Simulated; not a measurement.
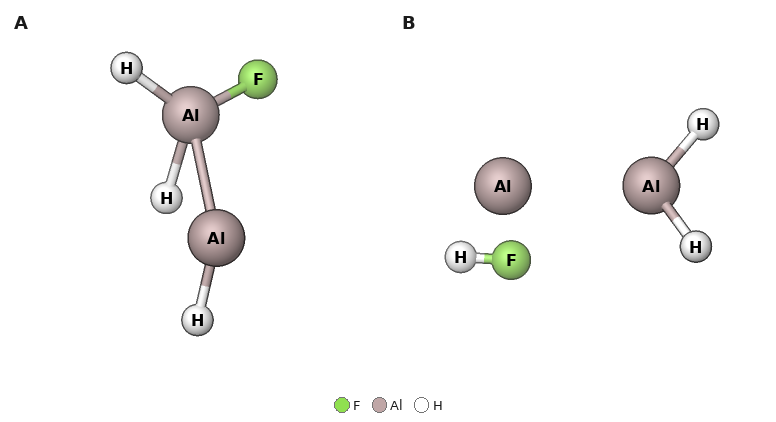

2 stationary structures of one formula. Geometries: PBE0-D4/def2-TZVP. Electronic energies: RHF-CCSD(T) (frozen core)/def2-TZVPP, without zero-point energy. No frequency run is at hand to confirm each as a minimum.

Which structure is the most stable?

Answer. A is lowest (C1); B lies 248.3 kJ/mol above it (Cs).

Give E(B) − E(A) in kJ/mol at these levels too: PBE0-D4/def2-TZVPP; PBE-D4/def2-TZVPP; ωB97M-V/def2-TZVPP; B3LYP-D4/def2-TZVPP; r2SCAN-D4/def2-TZVPP; PBE0-D4/def2-TZVP; RHF-CCSD(T) (frozen core)/def2-TZVPP.

```tsv
level	E(B) − E(A) (kJ/mol)
PBE0-D4/def2-TZVPP	+246.1
PBE-D4/def2-TZVPP	+241.7
ωB97M-V/def2-TZVPP	+252.2
B3LYP-D4/def2-TZVPP	+248.5
r2SCAN-D4/def2-TZVPP	+275.5
PBE0-D4/def2-TZVP	+250.5
RHF-CCSD(T) (frozen core)/def2-TZVPP	+248.3
```

Time and hardware: 14 timed runs behind this (inputs of 6 atoms) took 1.4 to 54 s of wall time each (median 2.6 s), on 2 threads of Intel Xeon Platinum 8259CL. The hosts were shared, and the program was a development build.
